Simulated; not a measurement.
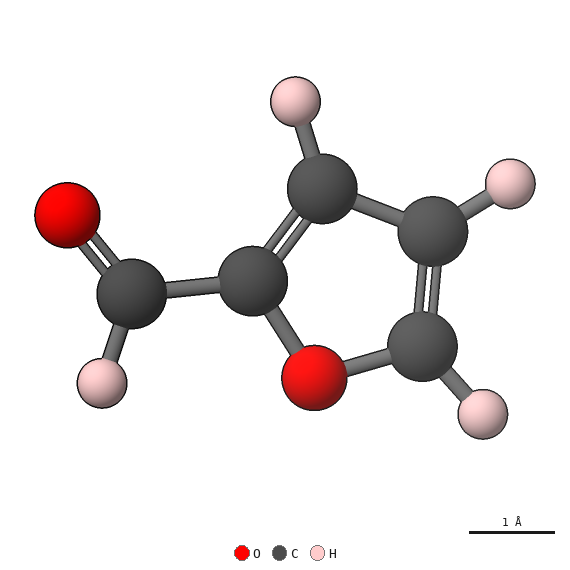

The structure as it stands in the input.

Input:

```yaml
crystal:
  periodic: [false, false, false]
  atoms:
    - {symbol: O, position_ang: [0.373810, -1.655455, 2.358308]}
    - {symbol: C, position_ang: [0.067879, -1.680751, 1.190923]}
    - {symbol: C, position_ang: [0.020904, -0.505865, 0.343423]}
    - {symbol: C, position_ang: [0.272860, 0.816259, 0.567523]}
    - {symbol: C, position_ang: [0.051244, 1.476855, -0.663075]}
    - {symbol: C, position_ang: [-0.319040, 0.508489, -1.544850]}
    - {symbol: O, position_ang: [-0.342572, -0.693025, -0.954778]}
    - {symbol: H, position_ang: [-0.203684, -2.624894, 0.676595]}
    - {symbol: H, position_ang: [0.579074, 1.240674, 1.510056]}
    - {symbol: H, position_ang: [0.150885, 2.529275, -0.874553]}
    - {symbol: H, position_ang: [-0.585956, 0.531438, -2.589073]}
basis:
  gaussian: {orbitals: "6-31G*"}
magnetization: {spin_polarized: true, initial_magnetization: 0}
hamiltonian: {xc: {name: r2SCAN}, dispersion: d3bjatm}
md: {timestep: 1 fs, n_steps: 50, ensemble: nvt_nose_hoover, temperature: 300, initial_velocities: maxwell_boltzmann, seed: 657}
```

Command:

```sh
dft run in.yaml --threads 2 --pin off --events-out ev --progress --plain --max-ram 32768MiB --backend cpu
```

What the program printed (its end):

```
mean field -9337.74630875 eV, -343.1558474947 hartree, gradient 1.9e-5 eV, S^2 0.000000; 1 other end points of the search recorded, 0 dependent functions left out
the calculation of the forces begins
reference -9337.74631547 eV, -343.1558477418 hartree; 25, 25 occupied and 88, 88 virtual orbitals, 1257 factors
md step    50: t =    50.00 fs  T =   195.0 K  F+E_penalty+E_count = -9337.81518026 eV  E_kin = 0.226866 eV  conserved = -9337.60813317 eV  (40 SCF iters)
Total energy: -9337.81518698 eV, -343.1583787231 hartree
Atom 0 at     0.493530    -1.606041     2.342252 Å, force     0.219256     0.324312     0.842742 eV/Å
Atom 1 at     0.006853    -1.689324     1.237351 Å, force    -0.274373     0.076293    -1.110547 eV/Å
Atom 2 at    -0.098626    -0.536983     0.319639 Å, force     0.696072    -0.265536     1.245770 eV/Å
Atom 3 at     0.218969     0.777553     0.601759 Å, force    -0.639174     0.007766    -0.670715 eV/Å
Atom 4 at     0.089300     1.469408    -0.636813 Å, force     0.102498     0.661289     1.033023 eV/Å
Atom 5 at    -0.243836     0.555267    -1.558138 Å, force    -0.360313    -1.830196    -0.928585 eV/Å
Atom 6 at    -0.363287    -0.713185    -1.009669 Å, force     0.158405     1.049292     0.077998 eV/Å
Atom 7 at    -0.353168    -2.664711     0.865004 Å, force    -0.171162    -0.136250    -0.346095 eV/Å
Atom 8 at     0.390414     1.248668     1.555333 Å, force     0.206604    -0.264147     0.265266 eV/Å
Atom 9 at     0.154238     2.534663    -0.779742 Å, force     0.200228     0.202293    -0.153903 eV/Å
Atom 10 at    -0.378575     0.559055    -2.623861 Å, force    -0.138041     0.174884    -0.254953 eV/Å
Dipole moment:    -0.152607     0.414972    -0.556993 e Å
```

Self-consistency was reached.
